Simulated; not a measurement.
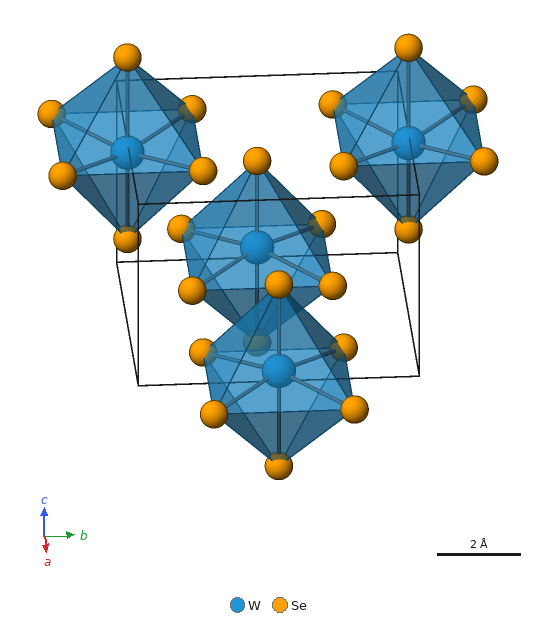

**Figure 1.** The input geometry (polyhedral view of the cell of the calculation, seen at an oblique angle; polyhedra are completed across the faces of the cell). An atom can appear more than once, as a periodic image.

**Geometry relaxation, with input and output: WSe₃ (part 1 of 2)**

System: WSe₃ (P4/nmm, 8 atoms in the cell).
Method: DFT, LDA, plane waves, PAW, no spin polarisation.

## The input
```yaml
crystal:
  lattice:
    - [6.8260147293, 0.0, 0.0]
    - [0.0, 6.8260147293, 0.0]
    - [0.0, 0.0, 4.8915424961]
  atoms:
    - { symbol: W, position: [0.5, 0.0, 0.944519583] }
    - { symbol: W, position: [0.0, 0.5, 0.055480417] }
    - { symbol: Se, position: [0.25, 0.75, 0.0] }
    - { symbol: Se, position: [0.75, 0.75, 0.0] }
    - { symbol: Se, position: [0.75, 0.25, 0.0] }
    - { symbol: Se, position: [0.25, 0.25, 0.0] }
    - { symbol: Se, position: [0.5, 0.0, 0.4685960739] }
    - { symbol: Se, position: [0.0, 0.5, 0.5314039261] }
basis:
  ecutwfc: "500 eV"
kpoints:
  mp_grid: { grid: [6, 6, 8] }
hamiltonian:
  xc: lda
scf:
  occupations: { method: methfessel_paxton, width: 0.05 }
  mixing: { preconditioner: kerker }
output:
  forces: true
  eigenvalues: true
  stress: true
relax:
  adjacent_minimum: "off"
  f_tol: 0.001
  max_steps: 60
  cell: { stress_tol: 0.01 }
```

Launch command:
```bash
dft run input.yaml --threads 4 --pin off --max-ram 12288MiB --backend cpu --events-out ev --progress --plain --runs-dir out
```

## The program's output
```
Engine: dft, x86_64-unknown-linux-gnu
Pseudopotentials: kind: paw
Pseudopotential: W, paw, valence charge 14, recommended cutoff 420 eV (normal), W.paw
Pseudopotential: Se, paw, valence charge 16, recommended cutoff 420 eV (normal), Se.paw
Functional definition: SPW92
  exchange = slater_x
  correlation = pw_c
Crystal: 8 atoms, lattice volume = 227.919 Å³
Basis set: ecut = 500 eV, 5793 PW (Γ)
Bands: 75, of which v1, the nominal top of the filled ones, is band 62 counted from 1 (61 counted from 0)
Symmetry: 16 space group operations
Space group: P4/nmm (ITA 129), of the structure as read, at distance tolerance 6.1e-5 Å
k-points: 50 of 288
Non-local potential: W, projectors of the file, l = 0: 3, l = 1: 2, l = 2: 2, l = 3: 1
Non-local potential: Se, projectors of the file, l = 0: 2, l = 1: 2, l = 2: 3, l = 3: 1
PAW form: soft (Blöchl's): semilocal exchange-correlation on the pseudo side does not see the compensation charge
PAW frozen core: W, regenerated for the run's functional, and the local potential with it (the file was generated under x = pbe(κ = 0.804, μ = 0.2195149727645171), c = pbe(β = 0.06672455060314922))
PAW frozen core: Se, regenerated for the run's functional, and the local potential with it (the file was generated under x = pbe(κ = 0.804, μ = 0.2195149727645171), c = pbe(β = 0.06672455060314922))
PAW one-centre angular grid: W, 590 points (default); XC on 64 Gauss nodes
PAW one-centre angular grid: Se, 590 points (default); XC on 64 Gauss nodes
Initial density: superposition of atomic densities (neutral atoms: chi_scale 0, normalization atom), corrected by the library's trained network
Initial wavefunctions: pseudopotential atomic-orbital guess
Functional: x = slater, c = lda
SCF iter   1: F=—  HF=-52557.236554 eV  |F-HF|=—  |Δ(HF+E_count)|=         —  Δρ=6.64e-3  dr2=1.72e-1  ethr=1.77e-3  ⟨swp⟩=6.2  Hψ=13438  notcnv=0  defer=35
SCF iter   2: F=—  HF=-52557.217581 eV  |F-HF|=—  |Δ(HF+E_count)|=   1.90e-2  S|Δr|=    0.00e0  Δρ=3.00e-3  dr2=1.54e-2  ethr=1.39e-4  ⟨swp⟩=2.0  Hψ=5028  notcnv=0  defer=247
SCF iter   3: F=—  HF=-52557.216294 eV  |F-HF|=—  |Δ(HF+E_count)|=   1.29e-3  S|Δr|=    0.00e0  Δρ=1.66e-3  dr2=5.21e-3  ethr=1.24e-5  ⟨swp⟩=2.5  Hψ=5676  notcnv=0  defer=247
SCF iter   4: F=—  HF=-52557.216448 eV  |F-HF|=—  |Δ(HF+E_count)|=   1.54e-4  S|Δr|=    0.00e0  Δρ=7.39e-4  dr2=1.17e-3  ethr=4.20e-6  ⟨swp⟩=1.0  Hψ=3516  notcnv=0  defer=247
SCF iter   5: F=—  HF=-52557.216711 eV  |F-HF|=—  |Δ(HF+E_count)|=   2.63e-4  S|Δr|=    0.00e0  Δρ=2.37e-4  dr2=3.12e-4  ethr=9.43e-7  ⟨swp⟩=2.0  Hψ=6335  notcnv=0  defer=247
SCF iter   6: F=—  HF=-52557.216810 eV  |F-HF|=—  |Δ(HF+E_count)|=   9.90e-5  S|Δr|=    0.00e0  Δρ=9.90e-5  dr2=7.63e-5  ethr=2.51e-7  ⟨swp⟩=2.0  Hψ=6332  notcnv=0  defer=247
SCF iter   7: F=—  HF=-52557.216656 eV  |F-HF|=—  |Δ(HF+E_count)|=   1.54e-4  S|Δr|=    0.00e0  Δρ=4.28e-5  dr2=1.08e-5  ethr=6.15e-8  ⟨swp⟩=2.2  Hψ=5204  notcnv=0  defer=247
SCF iter   8: F=—  HF=-52557.216663 eV  |F-HF|=—  |Δ(HF+E_count)|=   6.77e-6  S|Δr|=    0.00e0  Δρ=2.10e-5  dr2=1.90e-6  ethr=8.70e-9  ⟨swp⟩=2.0  Hψ=6504  notcnv=0  defer=247
SCF iter   9: F=—  HF=-52557.216664 eV  |F-HF|=—  |Δ(HF+E_count)|=   8.83e-7  S|Δr|=    0.00e0  Δρ=8.73e-6  dr2=2.96e-7  ethr=1.53e-9  ⟨swp⟩=2.0  Hψ=6004  notcnv=0  defer=247
SCF iter  10: F=-52557.216665 eV  HF=-52557.216665 eV  |F-HF|=1.93e-8  |Δ(HF+E_count)|=   4.07e-7  S|Δr|=    0.00e0  Δρ=2.81e-6  dr2=3.07e-8  ethr=8.06e-11  ⟨swp⟩=10.3  Hψ=14344  notcnv=0
SCF 1 converged in 10 iterations: F = -52557.216665 eV  dr2 = 3.07e-8
  greatest PAW one-centre occupation: 1.000 electrons in one spin orbital (limit 2), on the W atom at site 1 (counted from 0), in its partial waves of l = 0
relax step   1: F+E_penalty+E_count = -52557.21666456 eV  Δ(F+E_penalty+E_count) = +0.000e0 eV  max|allowed force component| = 6.754e-3 eV/Å  Δτ_max = 0.0000 Å  P = -0.022 GPa  Ω = 227.919 Å³  (10 SCF iters, dr2 threshold 1.00e-7 eV, accepted)
Crystal: 8 atoms, lattice volume = 227.822 Å³
Initial density: handed on by an earlier stage of this run
Initial wavefunctions: those handed on with the density
iter 1 solved again at ethr=2.35e-8 eV; its pass at ethr=3.10e-3 eV (dr2=2.91e-5 eV) is discarded
SCF iter   1: F=—  HF=-52557.216920 eV  |F-HF|=—  |Δ(HF+E_count)|=         —  Δρ=7.89e-5  dr2=2.92e-5  ethr=2.35e-8  ⟨swp⟩=2.8  Hψ=15040  notcnv=0
SCF iter   2: F=—  HF=-52557.216918 eV  |F-HF|=—  |Δ(HF+E_count)|=   2.51e-6  S|Δr|=    0.00e0  Δρ=3.88e-5  dr2=4.03e-6  ethr=2.35e-8  ⟨swp⟩=1.5  Hψ=3841  notcnv=0
SCF iter   3: F=—  HF=-52557.216704 eV  |F-HF|=—  |Δ(HF+E_count)|=   2.14e-4  S|Δr|=    0.00e0  Δρ=2.07e-5  dr2=2.01e-6  ethr=3.25e-9  ⟨swp⟩=2.1  Hψ=4771  notcnv=0
SCF iter   4: F=—  HF=-52557.216703 eV  |F-HF|=—  |Δ(HF+E_count)|=   5.34e-7  S|Δr|=    0.00e0  Δρ=6.28e-6  dr2=2.27e-7  ethr=1.62e-9  ⟨swp⟩=2.0  Hψ=4691  notcnv=0
SCF iter   5: F=—  HF=-52557.216703 eV  |F-HF|=—  |Δ(HF+E_count)|=   4.20e-8  S|Δr|=    0.00e0  Δρ=3.45e-6  dr2=9.27e-8  ethr=1.83e-10  ⟨swp⟩=2.0  Hψ=6726  notcnv=0
SCF iter   6: F=—  HF=-52557.216703 eV  |F-HF|=—  |Δ(HF+E_count)|=   8.29e-9  S|Δr|=    0.00e0  Δρ=1.73e-6  dr2=1.99e-8  ethr=7.48e-11  ⟨swp⟩=2.0  Hψ=6753  notcnv=0
SCF iter   7: F=-52557.216703 eV  HF=-52557.216703 eV  |F-HF|=4.60e-9  |Δ(HF+E_count)|=   6.24e-9  S|Δr|=    0.00e0  Δρ=7.46e-7  dr2=2.85e-9  ethr=1.52e-11  ⟨swp⟩=4.0  Hψ=11021  notcnv=0
SCF 2 converged in 7 iterations: F = -52557.216703 eV  dr2 = 2.85e-9
relax step   2: F+E_penalty+E_count = -52557.21670314 eV  Δ(F+E_penalty+E_count) = -3.857e-5 eV  max|allowed force component| = 4.592e-3 eV/Å  Δτ_max = 0.0001 Å  P = +0.014 GPa  Ω = 227.822 Å³  energy of the carried Pulay correction = +5.269e-6 eV  (7 SCF iters, dr2 threshold 1.88e-8 eV, accepted)
Crystal: 8 atoms, lattice volume = 227.860 Å³
iter 1 solved again at ethr=2.03e-9 eV; its pass at ethr=3.10e-3 eV (dr2=2.51e-6 eV) is discarded
SCF iter   1: F=—  HF=-52557.216705 eV  |F-HF|=—  |Δ(HF+E_count)|=         —  Δρ=2.11e-5  dr2=2.45e-6  ethr=2.03e-9  ⟨swp⟩=2.4  Hψ=14852  notcnv=0
SCF iter   2: F=—  HF=-52557.216704 eV  |F-HF|=—  |Δ(HF+E_count)|=   3.58e-7  S|Δr|=    0.00e0  Δρ=1.10e-5  dr2=3.89e-7  ethr=1.98e-9  ⟨swp⟩=1.8  Hψ=4079  notcnv=0
SCF iter   3: F=—  HF=-52557.216704 eV  |F-HF|=—  |Δ(HF+E_count)|=   7.79e-8  S|Δr|=    0.00e0  Δρ=5.46e-6  dr2=1.64e-7  ethr=3.13e-10  ⟨swp⟩=2.0  Hψ=4243  notcnv=0
SCF iter   4: F=—  HF=-52557.216704 eV  |F-HF|=—  |Δ(HF+E_count)|=   4.55e-8  S|Δr|=    0.00e0  Δρ=1.71e-6  dr2=1.75e-8  ethr=1.32e-10  ⟨swp⟩=2.0  Hψ=4724  notcnv=0
SCF iter   5: F=—  HF=-52557.216704 eV  |F-HF|=—  |Δ(HF+E_count)|=   3.54e-9  S|Δr|=    0.00e0  Δρ=1.06e-6  dr2=7.08e-9  ethr=1.41e-11  ⟨swp⟩=2.0  Hψ=6652  notcnv=0
SCF iter   6: F=—  HF=-52557.216704 eV  |F-HF|=—  |Δ(HF+E_count)|=  6.33e-10  S|Δr|=    0.00e0  Δρ=4.10e-7  dr2=1.32e-9  ethr=5.71e-12  ⟨swp⟩=2.0  Hψ=6577  notcnv=0
SCF iter   7: F=-52557.216704 eV  HF=-52557.216704 eV  |F-HF|=2.55e-10  |Δ(HF+E_count)|=  4.15e-10  S|Δr|=    0.00e0  Δρ=2.86e-7  dr2=3.54e-10  ethr=1.06e-12  ⟨swp⟩=4.0  Hψ=11040  notcnv=0
SCF 3 converged in 7 iterations: F = -52557.216704 eV  dr2 = 3.54e-10
relax step   3: F+E_penalty+E_count = -52557.21670420 eV  Δ(F+E_penalty+E_count) = -1.060e-6 eV  max|allowed force component| = 3.384e-3 eV/Å  Δτ_max = 0.0002 Å  P = -0.002 GPa  Ω = 227.860 Å³  energy of the carried Pulay correction = +3.208e-6 eV  (7 SCF iters, dr2 threshold 1.32e-9 eV, accepted)
Crystal: 8 atoms, lattice volume = 227.872 Å³
Basis set: ecut = 500 eV, 5809 PW (Γ)
iter 1 solved again at ethr=2.15e-9 eV; its pass at ethr=3.10e-3 eV (dr2=2.67e-6 eV) is discarded
SCF iter   1: F=—  HF=-52557.216705 eV  |F-HF|=—  |Δ(HF+E_count)|=         —  Δρ=4.26e-5  dr2=2.74e-6  ethr=2.15e-9  ⟨swp⟩=2.4  Hψ=13573  notcnv=0
SCF iter   2: F=—  HF=-52557.216705 eV  |F-HF|=—  |Δ(HF+E_count)|=   7.02e-7  S|Δr|=    0.00e0  Δρ=2.31e-5  dr2=8.59e-7  ethr=2.15e-9  ⟨swp⟩=1.9  Hψ=4138  notcnv=0
SCF iter   3: F=—  HF=-52557.216704 eV  |F-HF|=—  |Δ(HF+E_count)|=   2.88e-7  S|Δr|=    0.00e0  Δρ=5.08e-6  dr2=1.14e-7  ethr=6.93e-10  ⟨swp⟩=2.0  Hψ=6732  notcnv=0
SCF iter   4: F=—  HF=-52557.216704 eV  |F-HF|=—  |Δ(HF+E_count)|=   2.37e-8  S|Δr|=    0.00e0  Δρ=2.57e-6  dr2=2.19e-8  ethr=9.22e-11  ⟨swp⟩=2.0  Hψ=6543  notcnv=0
SCF iter   5: F=—  HF=-52557.216704 eV  |F-HF|=—  |Δ(HF+E_count)|=   1.08e-9  S|Δr|=    0.00e0  Δρ=9.49e-7  dr2=3.82e-9  ethr=1.77e-11  ⟨swp⟩=2.8  Hψ=6932  notcnv=0
SCF iter   6: F=—  HF=-52557.216704 eV  |F-HF|=—  |Δ(HF+E_count)|=   1.51e-9  S|Δr|=    0.00e0  Δρ=5.10e-7  dr2=1.01e-9  ethr=3.08e-12  ⟨swp⟩=2.0  Hψ=6550  notcnv=0
SCF iter   7: F=-52557.216704 eV  HF=-52557.216704 eV  |F-HF|=1.09e-10  |Δ(HF+E_count)|=  6.55e-11  S|Δr|=    0.00e0  Δρ=1.95e-7  dr2=1.78e-10  ethr=1.00e-12  ⟨swp⟩=4.0  Hψ=11546  notcnv=0
SCF 4 converged in 7 iterations: F = -52557.216704 eV  dr2 = 1.78e-10
relax step   4: F+E_penalty+E_count = -52557.21670426 eV  Δ(F+E_penalty+E_count) = -6.756e-8 eV  max|allowed force component| = 3.545e-3 eV/Å  Δτ_max = 0.0008 Å  P = -0.003 GPa  Ω = 227.872 Å³  energy of the carried Pulay correction = +2.559e-6 eV  (7 SCF iters, dr2 threshold 7.16e-10 eV, accepted)
Crystal: 8 atoms, lattice volume = 227.859 Å³
iter 1 solved again at ethr=6.00e-10 eV; its pass at ethr=3.10e-3 eV (dr2=7.44e-7 eV) is discarded
SCF iter   1: F=—  HF=-52557.216706 eV  |F-HF|=—  |Δ(HF+E_count)|=         —  Δρ=1.78e-5  dr2=7.50e-7  ethr=6.00e-10  ⟨swp⟩=2.1  Hψ=14875  notcnv=0
SCF iter   2: F=—  HF=-52557.216706 eV  |F-HF|=—  |Δ(HF+E_count)|=   1.52e-7  S|Δr|=    0.00e0  Δρ=9.82e-6  dr2=2.28e-7  ethr=6.00e-10  ⟨swp⟩=1.3  Hψ=3784  notcnv=0
SCF iter   3: F=—  HF=-52557.216706 eV  |F-HF|=—  |Δ(HF+E_count)|=   5.01e-8  S|Δr|=    0.00e0  Δρ=5.18e-6  dr2=1.41e-7  ethr=1.84e-10  ⟨swp⟩=2.0  Hψ=4825  notcnv=0
SCF iter   4: F=—  HF=-52557.216706 eV  |F-HF|=—  |Δ(HF+E_count)|=   1.95e-8  S|Δr|=    0.00e0  Δρ=9.19e-7  dr2=2.26e-9  ethr=1.14e-10  ⟨swp⟩=1.9  Hψ=4170  notcnv=0
SCF iter   5: F=-52557.216706 eV  HF=-52557.216706 eV  |F-HF|=2.91e-10  |Δ(HF+E_count)|=  1.75e-10  S|Δr|=    0.00e0  Δρ=3.14e-7  dr2=6.86e-10  ethr=1.00e-12  ⟨swp⟩=4.8  Hψ=13341  notcnv=0
SCF 5 converged in 5 iterations: F = -52557.216706 eV  dr2 = 6.86e-10
relax step   5: F+E_penalty+E_count = -52557.21670607 eV  Δ(F+E_penalty+E_count) = -1.807e-6 eV  max|allowed force component| = 2.614e-4 eV/Å  Δτ_max = 0.0003 Å  P = -0.001 GPa  Ω = 227.859 Å³  energy of the carried Pulay correction = +3.249e-6 eV  (5 SCF iters, dr2 threshold 7.85e-10 eV, accepted)
Initial wavefunctions: pseudopotential atomic-orbital guess (no wavefunctions were taken with the density)
iter 1 solved again at ethr=2.04e-7 eV; its pass at ethr=3.10e-3 eV (dr2=2.53e-4 eV) is discarded
SCF iter   1: F=—  HF=-52557.216915 eV  |F-HF|=—  |Δ(HF+E_count)|=         —  Δρ=8.41e-7  dr2=9.48e-10  ethr=2.04e-7  ⟨swp⟩=3.5  Hψ=22729  notcnv=0
eigensolver tolerance schedule: the retry pair's looser diagonalisation over-reported the residual by 267136.76 of it (diagonalisation noise at an unbounded share of the residual, at the tolerance the schedule requests for it); recorded, not acted on — ethr = c·dr2/N_el stays at c = 1.0e-1
SCF iter   2: F=—  HF=-52557.216703 eV  |F-HF|=—  |Δ(HF+E_count)|=   2.12e-4  S|Δr|=    0.00e0  Δρ=5.63e-7  dr2=1.40e-9  ethr=1.00e-12  ⟨swp⟩=4.8  Hψ=11100  notcnv=0
SCF iter   3: F=—  HF=-52557.216703 eV  |F-HF|=—  |Δ(HF+E_count)|=  8.73e-11  S|Δr|=    0.00e0  Δρ=3.77e-7  dr2=4.49e-10  ethr=1.00e-12  ⟨swp⟩=1.2  Hψ=3760  notcnv=0
SCF iter   4: F=—  HF=-52557.216703 eV  |F-HF|=—  |Δ(HF+E_count)|=  2.18e-11  S|Δr|=    0.00e0  Δρ=1.85e-7  dr2=2.93e-10  ethr=1.00e-12  ⟨swp⟩=1.0  Hψ=3750  notcnv=0
SCF iter   5: F=—  HF=-52557.216703 eV  |F-HF|=—  |Δ(HF+E_count)|=  3.64e-11  S|Δr|=    0.00e0  Δρ=2.19e-7  dr2=5.80e-11  ethr=1.00e-12  ⟨swp⟩=1.0  Hψ=3750  notcnv=0
SCF iter   6: F=—  HF=-52557.216703 eV  |F-HF|=—  |Δ(HF+E_count)|=  2.18e-11  S|Δr|=    0.00e0  Δρ=1.23e-7  dr2=2.30e-11  ethr=1.00e-12  ⟨swp⟩=1.0  Hψ=3750  notcnv=0
SCF iter   7: F=—  HF=-52557.216703 eV  |F-HF|=—  |Δ(HF+E_count)|=  2.91e-11  S|Δr|=    0.00e0  Δρ=6.39e-8  dr2=7.80e-12  ethr=1.00e-12  ⟨swp⟩=1.0  Hψ=3750  notcnv=0
SCF iter   8: F=—  HF=-52557.216703 eV  |F-HF|=—  |Δ(HF+E_count)|=    0.00e0  S|Δr|=    0.00e0  Δρ=4.22e-8  dr2=4.14e-12  ethr=1.00e-12  ⟨swp⟩=1.0  Hψ=3750  notcnv=0
SCF iter   9: F=-52557.216703 eV  HF=-52557.216703 eV  |F-HF|=1.46e-11  |Δ(HF+E_count)|=  1.46e-11  S|Δr|=    0.00e0  Δρ=6.84e-9  dr2=1.21e-13  ethr=1.00e-12  ⟨swp⟩=5.1  Hψ=13975  notcnv=0
SCF 6 converged in 9 iterations: F = -52557.216703 eV  dr2 = 1.21e-13
relax step   6: F+E_penalty+E_count = -52557.21670306 eV  Δ(F+E_penalty+E_count) = +3.015e-6 eV  max|allowed force component| = 2.578e-4 eV/Å  Δτ_max = 0.0000 Å  P = -0.001 GPa  Ω = 227.859 Å³  stress off target by 1.57e-3 GPa  SCF on the basis re-selected at this cell (its energy is not comparable with the rows above)  (9 SCF iters)
```

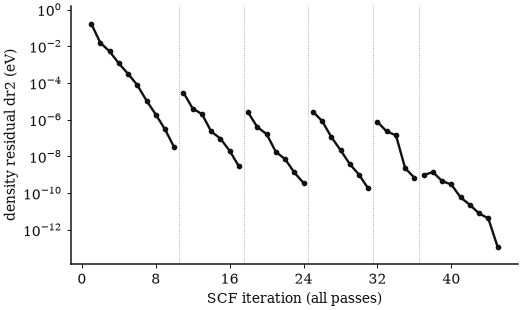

**Figure 2.** Convergence of the self-consistent field: density residual dr2 against the SCF iteration. The dotted lines part the SCF passes of the relaxation: geometry steps, rejected trials and re-solves on a re-selected basis. The 6 passes take 5 to 10 iterations each, 45 in all.

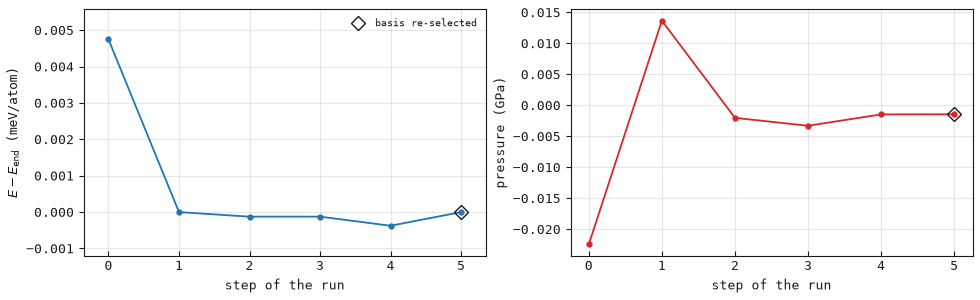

**Figure 3.** Progress of the relaxation, step by step (the first geometry is step 0 here and step 1 in the log). After 4 geometry steps the energy has fallen by next to nothing (0.0 meV per atom). Largest force component: 0.0068 eV/Å at the start, 0.00026 eV/Å at the end. Pressure: −0.02 GPa at the start and 0.00 GPa at the end. No atom moves by more than 0.005 Å relative to the cell. The space group stays P4/nmm (No. 129). A last SCF at the same geometry on a re-selected plane-wave basis shifts the energy by +0.0 meV per atom. (Atoms are counted from 1 in the order of the input.)

Time and hardware: the run behind this (8 atoms in its input) took 67 s on 4 threads of Intel Xeon 6975P-C (Granite Rapids), with a peak memory of 1.3 GiB. The host was shared, and the program was a development build.
